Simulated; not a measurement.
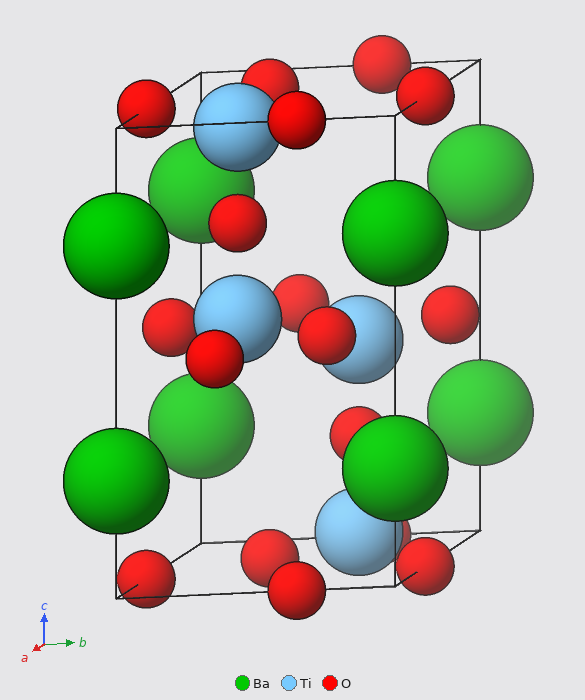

Spheres-only drawing of the structure, looking slightly off an axis. The wireframe shows the simulation cell.

```yaml
crystal:
  lattice:
    - [5.31641, 0.00000, 0.00000]
    - [-2.65821, 4.60415, 0.00000]
    - [0.00000, 0.00000, 8.93226]
  atoms:
    - { symbol: Ba, position: [0.00000, 0.00000, 0.25000] }
    - { symbol: Ba, position: [0.00000, 0.00000, 0.75000] }
    - { symbol: Ti, position: [0.33333, 0.66667, 0.04600] }
    - { symbol: Ti, position: [0.66667, 0.33333, 0.54600] }
    - { symbol: Ti, position: [0.33333, 0.66667, 0.45400] }
    - { symbol: Ti, position: [0.66667, 0.33333, 0.95400] }
    - { symbol: O, position: [0.33333, 0.66667, 0.25000] }
    - { symbol: O, position: [0.66667, 0.33333, 0.75000] }
    - { symbol: O, position: [0.64700, 0.00000, 0.00000] }
    - { symbol: O, position: [0.64700, 0.64700, 0.50000] }
    - { symbol: O, position: [0.00000, 0.64700, 0.00000] }
    - { symbol: O, position: [0.35300, 0.00000, 0.50000] }
    - { symbol: O, position: [0.35300, 0.35300, 0.00000] }
    - { symbol: O, position: [0.00000, 0.35300, 0.50000] }
```

Computational set-up: DFT, PAW plane waves, PBE, wavefunction cutoff 420 eV, the zone sampled with 4×4×2 points, Fermi-Dirac smearing of 0.1 eV, collinear spins. The pressure of the cell is 20 GPa.

### What charge does Bader's analysis assign to each element?

Ba +1.40 e; Ti +1.88 e; O -1.29 e.

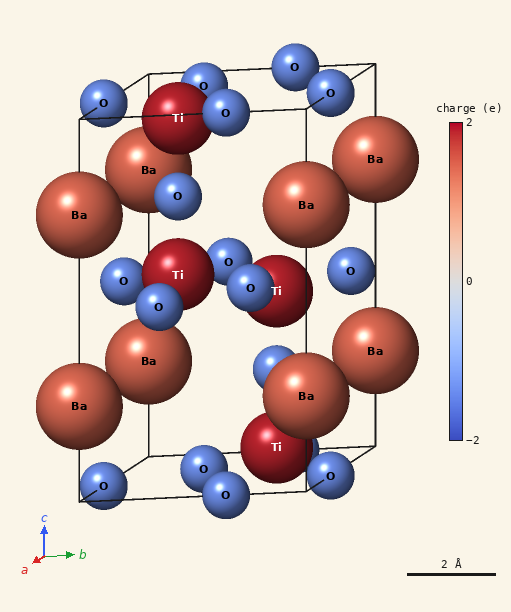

The atoms coloured by those charges.

Origin: a generated cell, made by putting these elements into a known structure type (the compound may or may not exist in this form); unrelaxed. It was run through an electronic-structure code as a DFT input.

At this level of theory the cell isn't at rest (compressed, at 20 GPa and forces up to 2.8 eV/Å), so its distances can differ from those at equilibrium, the more so the softer the solid.

The run behind this (14 atoms in its input) needed 3.3 min of wall time on 2 threads (processor not recorded). The program was a development build.
